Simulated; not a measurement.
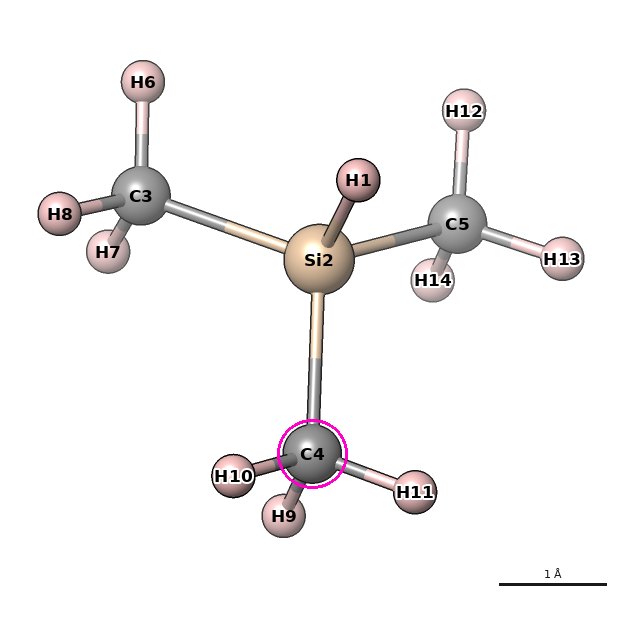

Orthographic view. Distant atoms are faded towards the background colour. The computed structure is the end point of a PBE0-D4/def2-TZVP optimisation.

Which atoms are bonded to the circled atom?

The circled atom is C4; it is bonded to Si2, H9, H10, H11.

What is the shortest path along bonds from the circled atom to H6?

C4–Si2–C3–H6, 3 bonds; through space the two are 4.03 Å apart.

Of C4 and H9, which is nearer the viewer?

C4; the bond to H9 points away from the viewer, so it looks shorter than its 1.09 Å.

Which atom is farthest from the viewer?

H14, 1.8 Å behind the mean position.

Timing: the PBE0-D4/def2-TZVP relaxation behind this (14 atoms in its input) took 9 s on one NVIDIA H100 GPU, with 11 threads of AMD EPYC 7R13. The host was shared with other jobs. The program was a development build.
